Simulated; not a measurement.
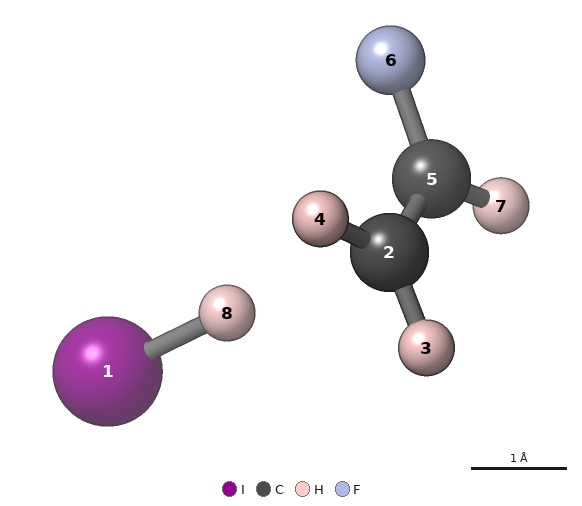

Orthographic view. Depth is shown by fading: the farther an atom, the more it takes the colour of the background. The geometry was computed by an optimisation with PBE0-D4/def2-TZVP.

Give the distance matrix in Å.

| atom | I1 | C2 | H3 | H4 | C5 | F6 | H7 | H8 |
| --- | --- | --- | --- | --- | --- | --- | --- | --- |
| I1 | 0.00 |  |  |  |  |  |  |  |
| C2 | 4.01 | 0.00 |  |  |  |  |  |  |
| H3 | 4.18 | 1.08 | 0.00 |  |  |  |  |  |
| H4 | 4.15 | 1.08 | 1.87 | 0.00 |  |  |  |  |
| C5 | 4.21 | 1.32 | 2.07 | 2.10 | 0.00 |  |  |  |
| F6 | 4.60 | 2.32 | 3.29 | 2.60 | 1.33 | 0.00 |  |  |
| H7 | 4.55 | 2.14 | 2.48 | 3.10 | 1.08 | 2.01 | 0.00 |  |
| H8 | 1.62 | 2.41 | 2.70 | 2.68 | 2.64 | 3.20 | 3.10 | 0.00 |

Time and hardware: the PBE0-D4/def2-TZVP run behind this (8 atoms in its input) took 28 s (wall time) on 4 threads (processor not recorded). The program was a development build.
